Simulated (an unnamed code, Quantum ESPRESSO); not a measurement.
# Ballistic conductance of 12 planar junctions in two codes

Do pwcond's layer matching and a second code's give the same conductance at the Fermi level?

**Method.** Quantum ESPRESSO 7.5 (pw.x, pwcond.x; lead and junction from one periodic cell, ewind 4 Ry, epsproj 1e-5, nz1 7) and the unnamed code (PAW) on the same atoms and the same mesh across the current. Geometries are as built. G counts both spins, in G₀ = 2e²/h = 77.48 µS.

Results:

```
                                          junction           level of pw.x  lead channels per spin  pwcond (G₀)  unnamed (G₀)  ratio  area over G (fΩ m²)
                 Rh(111) with an extrinsic fault ‡  PBEsol, GBRV ultrasoft                    1.62         1.42         1.56   0.91                0.579
Rh(111) with two intrinsic faults two layers apart     PBE, GBRV ultrasoft                    1.74          1.4         1.41   0.99                0.587
                   Pt(111) with an intrinsic fault     PBE, GBRV ultrasoft                    2.14         1.37         1.37   1.00                0.643
                 Al(111) with an intrinsic fault ‡     PBE, GBRV ultrasoft                    1.38         1.23         1.14   1.08                 0.74
Al(111) with two intrinsic faults two layers apart     PBE, GBRV ultrasoft                    1.51         1.21         1.23   0.99                0.752
    4 layers of Cu in Pb(100), on the host's sites     PBE, GBRV ultrasoft                    1.55         1.19         1.19   1.00                 1.37
                  Ir(111) with a thin twin lamella     PBE, GBRV ultrasoft                    1.46         1.16         1.12   1.04                0.719
                   Pb(111) with an extrinsic fault     PBE, GBRV ultrasoft                    1.14         1.03         1.11   0.93                 1.38
Pb(111) with two intrinsic faults two layers apart     PBE, GBRV ultrasoft                    1.28         1.02          1.1   0.93                 1.39
                       Al(111) with a twin lamella  PBEsol, GBRV ultrasoft                    1.26         1.01         1.01   1.01                  0.9
         1 layer of MgO(001) between Pt(100) leads     LDA, GBRV ultrasoft                    2.38        0.975        0.958   1.02                 1.04
      vacuum gap of 4.0 Å between two K(100) faces     PBE, GBRV ultrasoft                    1.21        0.962        0.935   1.03                 3.74
```

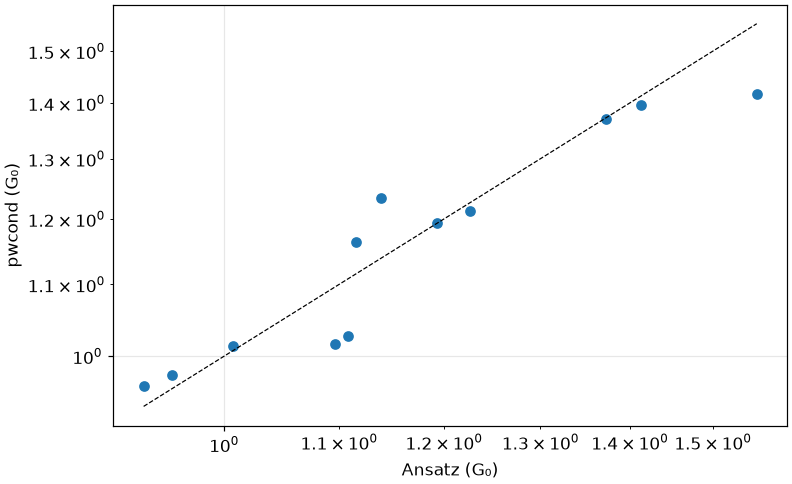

Conductance by pwcond against that by the unnamed code.

**Answer.** The conductance spans 0.962 to 1.42 G₀. The codes agree within 5 % on 8 and within 15 % on 12 of 12 junctions; the widest gap is a ratio of 0.91 (Rh(111) with an extrinsic fault ‡). By hand, for the first row: A/G = 6.352e−20 m² / (1.42 × 7.748e−5 S) = 0.579 fΩ m².

What the numbers leave out: ‡ marks rows that fail one of these tests: mean channel counts within 15 %, counts alike on 88 % of the mesh's weight, T within a factor of two, a step under 100 meV across the lead's period. They stay in the counts above, and unmarked rows can lie close to these limits. Rows without a moment ran or ended unpolarised, and spin-orbit coupling is left out. Leads are short, and the mesh across the current differs between rows and was not tested: the channel count of one lead shows how much it matters. Vacuum gaps count between atomic planes. Rows were grouped by the size of G.

Wall times in the study that this comes from, which may hold more runs than are used here, on shared hosts:

| program | run | level | formula | atoms | k-mesh | cutoff | hardware | runs | wall time |
| --- | --- | --- | --- | --- | --- | --- | --- | --- | --- |
| unnamed code | SCF and transmission | PBEsol | Rh | 22 | 10×10×1 | 420 eV | 8 threads of Arm Neoverse N1 | 1 | 24 s |
| unnamed code | SCF and transmission | PBE | Rh | 22 | 10×10×1 | 420 eV | 8 threads of Arm Neoverse N1 | 1 | 23 s |
| unnamed code | SCF and transmission | PBE | various | 16 to 21 | 7×7×1 to 10×10×1 | 420 eV | 4 threads of Arm Neoverse V2 | 4 | 18 to 26 s each |
| unnamed code | SCF and transmission | PBE | Al | 20 to 22 | 10×10×1 | 420 eV | 2 threads of Arm Neoverse V1 | 2 | 19 to 20 s each |
| unnamed code | SCF and transmission | PBE | Pb | 16 | 8×8×1 | 420 eV | 4 threads of Arm Neoverse V1 | 1 | 36 s |
| unnamed code | SCF and transmission | PBEsol | Al | 25 | 10×10×1 | 420 eV | 2 threads of Arm Neoverse N1 | 1 | 69 s |
| unnamed code | SCF and transmission | LDA | MgPt17O | 19 | 8×8×1 | 420 eV | 4 threads of Arm Neoverse V1 | 1 | 25 s |
| unnamed code | SCF and transmission | PBE | K | 12 | 5×5×1 | 420 eV | 2 threads of Arm Neoverse V2 | 1 | 6.2 min |

Each time is that of one step. Some steps read the files of earlier runs, which need not all be listed here.

[Logs are printed without paths, hosts, clocks, repeated set-up lines and the standing remarks that a program may print on its own settings, such as how far it seeks lower states.]
